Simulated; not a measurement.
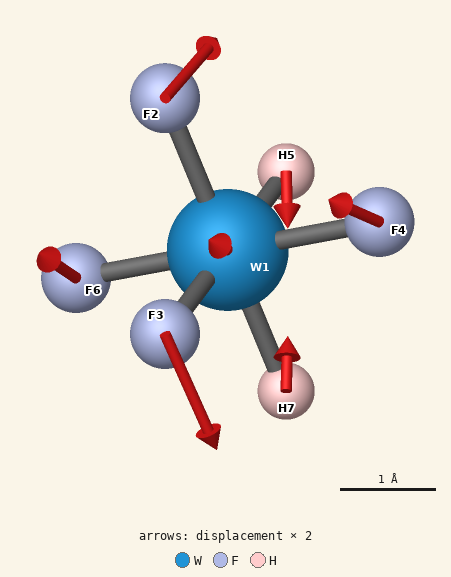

This is a relaxation of WH$_{2}$F$_{4}$. The starting structure is drawn; red arrows show the displacements, 2 times their true length. The two geometries are superimposed by the best rigid fit.

A ball-and-stick model, seen at a tilt.

The run prepares the start of a later molecular dynamics calculation, from a guessed geometry.

The calculation used RKS LDA/def2-SVP.

Input
```yaml
crystal:
  periodic: [false, false, false]
  atoms:
    - { symbol: W, position_ang: [0.0, 0.0, 0.0] }
    - { symbol: F, position_ang: [0.0, 0.0, 1.85] }
    - { symbol: F, position_ang: [1.85, 0.0, 0.0] }
    - { symbol: F, position_ang: [0.0, 1.85, 0.0] }
    - { symbol: H, position_ang: [-1.72, 0.0, 0.0] }
    - { symbol: F, position_ang: [0.0, -1.85, 0.0] }
    - { symbol: H, position_ang: [0.0, 0.0, -1.72] }
basis:
  gaussian: { orbitals: def2-SVP }
hamiltonian:
  xc: lda
relax:
  f_tol: 0.02
  max_steps: 40
output:
  orbitals: {}
```

Command:
```bash
dft run input.yaml --threads 2 --pin off --max-ram 3072MiB --backend cpu --events-out ev --progress --plain --runs-dir out
```

> Which element moves most?

Fluorine: up to 0.73 Å, against 0.31 Å for hydrogen.

> Describe the change and its energy.

The largest moves after the best rigid fit, 0.73 Å, are those of F2 and F3. Largest moves by element: F 0.73 Å, H 0.31 Å, W 0.20 Å. Near-neighbour distances that change, for instance: W1–F2 1.850 → 1.885 Å, W1–F4 1.850 → 1.825 Å, W1–H5 1.720 → 1.696 Å. Bond angles that change, for instance: F2–W1–F3 90.0° → 145.0°, F2–W1–H7 180.0° → 139.7°, H5–W1–H7 90.0° → 64.5°. The energy falls by 37.0 kcal/mol in 11 accepted moves (14 points after the start). The largest force component goes from 1.1 to 0.011 eV/Å. The line search rejected the trial steps at points 9, 11, 13 of the run, counted from 0.

Time and hardware: the LDA/def2-SVP relaxation behind this (7 atoms in its input) took 24 s of wall time on 2 threads of Intel Xeon Platinum 8259CL (Skylake/Cascade Lake), with a peak memory of 0.15 GiB. The host was shared with other jobs. The program was a development build.
